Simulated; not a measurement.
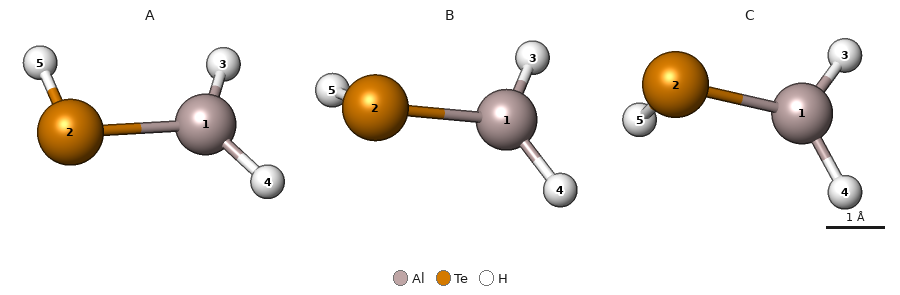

3 geometries from one relaxation of AlH3Te, in shuffled order. Style: ball-and-stick. Shown at a tilt.

These are results of RKS PBE0-D4/def2-TZVP, not measurements. (force threshold 0.005 eV/Å; at most 200 steps)

Q: Put them in the order of the run, from the start to the converged end.

A: C, B, A. They are steps 0, 9, 15, at +36.4 kJ/mol, +16.3 kJ/mol relative to the last. The largest move after the best rigid fit is that of H5, 0.99 Å. Largest moves by element: H 0.99 Å, Te 0.86 Å, Al 0.21 Å. Near-neighbour distances that change, for instance: Al1–H3 1.550 → 1.580 Å, Te2–H5 1.651 → 1.658 Å, Al1–Te2 2.518 → 2.523 Å. Among the angles between lasting bonds that change: H3–Al1–H4 112.3° → 124.1°, Al1–Te2–H5 82.3° → 91.1°, Te2–Al1–H4 123.8° → 116.5°. Among other motions, groups turn about Al1–Te2 by about 90°. After 14 accepted moves (15 points after the start) the energy has fallen by 36.4 kJ/mol. The largest force component goes from 0.47 to 0.0039 eV/Å. The line search rejected the trial step at point 6 of the run, counted from 0. The run took 26 s on 2 threads of Arm Neoverse V1 (shared host).
